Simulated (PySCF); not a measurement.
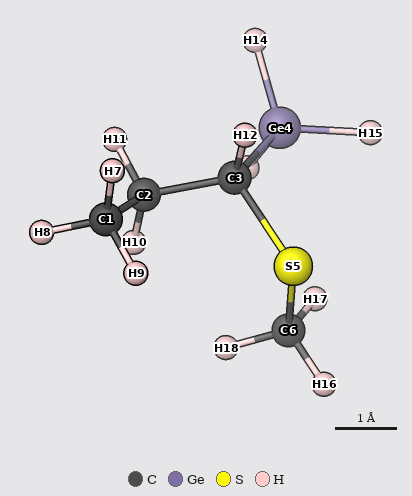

Figure 1. The structure (ball-and-stick view, seen at a tilt; atoms are numbered from 1 in the order of the input). Sticks mark near contacts.

**C₄H₁₂GeS: NMR shielding calculation**

System: C₄H₁₂GeS.
Method: GIAO PBE0/pcSseg-1 NMR shielding, non-relativistic, gas phase (PySCF 2.14.0).

The geometry comes from this level: GFN2-xTB. Figures and captions count atoms from 1; the log counts them from 0 in places.

**Input**
```
{"job": {"xc": "PBE0", "basis": "pcSseg-1", "kind": "nmr", "pop": false}, "charge": 0, "multiplicity": 1}
C     -1.627762    -1.729627     0.306502
C     -1.055387    -0.513483    -0.408109
C     -0.368317     0.456948     0.541686
Ge     0.099241     2.175283    -0.344210
S      1.062816    -0.277383     1.407218
C      2.272249    -0.423451     0.065713
H     -2.380365    -1.425197     1.030992
H     -2.087789    -2.409648    -0.406797
H     -0.840393    -2.260694     0.836777
H     -0.348799    -0.835360    -1.178446
H     -1.861643     0.029027    -0.915793
H     -1.044575     0.683207     1.371497
H      0.661793     1.952974    -1.714963
H     -1.134721     3.001876    -0.519087
H      1.090331     2.954573     0.455792
H      3.173731    -0.830404     0.512564
H      2.477217     0.559900    -0.354881
H      1.903614    -1.102225    -0.698112
```

The first line tells a small driver script what to run in PySCF; the rest is the geometry in Å.

Run on 1 CPU thread, shared host.

Launch command:
```bash
OMP_NUM_THREADS=1 python <driver script> task.json out
```

**Log**
```
coarse grid: 64120 points
cycle   1  E = -2633.9036402770  dE = -3.282e-01  |g| = 8.848e-01  |ddm| = 3.777e+00
cycle   2  E = -2633.8868558499  dE =  1.678e-02  |g| = 8.816e-01  |ddm| = 9.781e-01
cycle   3  E = -2633.9682430890  dE = -8.139e-02  |g| = 9.065e-02  |ddm| = 5.989e-01
cycle   4  E = -2633.9693932469  dE = -1.150e-03  |g| = 3.718e-02  |ddm| = 1.188e-01
cycle   5  E = -2633.9697414957  dE = -3.482e-04  |g| = 7.268e-03  |ddm| = 4.462e-02
cycle   6  E = -2633.9697548991  dE = -1.340e-05  |g| = 1.479e-03  |ddm| = 1.050e-02
cycle   7  E = -2633.9697554495  dE = -5.504e-07  |g| = 4.518e-04  |ddm| = 2.696e-03
final grid: 134080 points
cycle   8  E = -2633.9698043084  dE = -8.897e-08  |g| = 5.688e-04  |ddm| = 2.203e-03
cycle   9  E = -2633.9698042541  dE =  5.435e-08  |g| = 7.498e-04  |ddm| = 1.211e-03
cycle  10  E = -2633.9698043850  dE = -1.309e-07  |g| = 5.442e-05  |ddm| = 6.816e-04
cycle  11  E = -2633.9698043858  dE = -7.813e-10  |g| = 1.269e-05  |ddm| = 7.338e-05
```

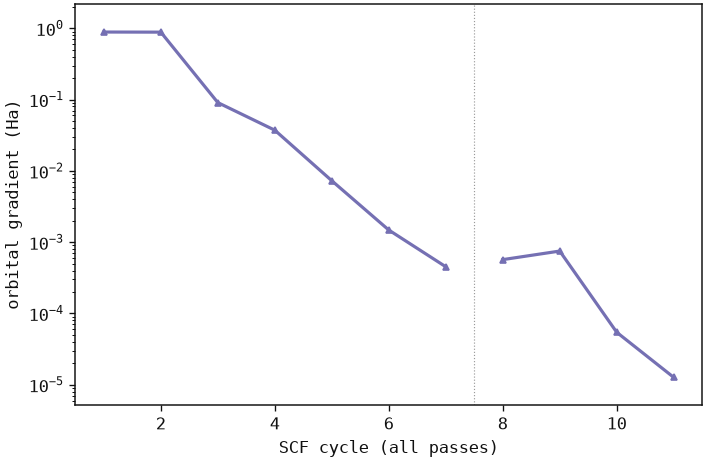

Figure 2. Convergence of the self-consistent field: orbital gradient against the SCF cycle. The dotted line marks the change from a coarse to the final integration grid. The first 7 cycles use a coarse grid, the final grid takes over at cycle 8, and the field converges after 11 cycles in all.

```
converged SCF energy = -2633.9698043858

GIAO shielding tensors (ppm)
atom      isotropic    diamagn.    paramagn.     s11        s22        s33       span
  0 C      171.587     245.931     -74.344    154.250    172.018    188.494     34.244
  1 C      160.989     248.113     -87.124    146.204    160.212    176.551     30.348
  2 C      148.956     252.744    -103.788    131.812    154.121    160.934     29.122
  3 Ge    1548.465    2756.184   -1207.720   1412.525   1538.310   1694.558    282.033
  4 S      545.081    1057.399    -512.318    412.376    494.872    727.994    315.618
  5 C      171.645     252.464     -80.819    157.078    170.965    186.891     29.813
  6 H       31.171      29.524       1.647     26.583     28.694     38.237     11.653
  7 H       30.654      28.271       2.384     25.734     27.611     38.618     12.884
  8 H       29.525      29.736      -0.211     23.659     30.962     33.956     10.297
  9 H       30.095      32.697      -2.601     25.550     30.680     34.055      8.506
 10 H       30.067      31.921      -1.854     23.011     31.186     36.005     12.993
 11 H       29.678      33.430      -3.752     26.157     27.411     35.465      9.307
 12 H       27.930      30.010      -2.081     21.542     24.031     38.216     16.674
 13 H       28.035      29.649      -1.615     21.051     22.957     40.096     19.045
 14 H       27.994      29.630      -1.636     20.818     23.487     39.677     18.858
 15 H       29.998      29.360       0.638     24.762     26.462     38.771     14.009
 16 H       29.692      31.226      -1.534     23.368     29.975     35.732     12.363
 17 H       29.450      31.724      -2.275     23.801     28.451     36.096     12.295
```

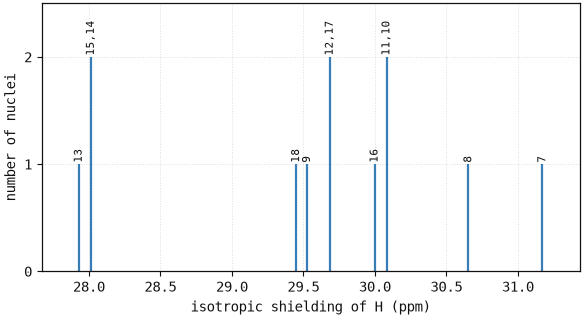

Figure 3. Isotropic shieldings of the hydrogen nuclei in this fixed geometry, labelled by atom number; shielding grows to the right, so chemical shift grows to the left. The least shielded is H13 (27.9 ppm), the most shielded H7 (31.2 ppm).

**Key numbers**

| quantity | value |
| --- | --- |
| outcome | converged |
| total energy | −2633.969804 hartree |
| HOMO | −6.24 eV |
| LUMO | 0.84 eV |
| dipole moment | 1.34 D |
| isotropic shielding, C | 149.0 to 171.6 ppm |
| isotropic shielding, Ge | 1548.5 ppm |
| isotropic shielding, S | 545.1 ppm |
| isotropic shielding, H | 27.9 to 31.2 ppm |
| wall time | 27 s |
| peak memory | 0.83 GiB |

**Remarks**

Spin–orbit coupling is left out, which matters for the heavy atoms.

Hardware used: one thread of Arm Neoverse V1. The machine was shared with other jobs.
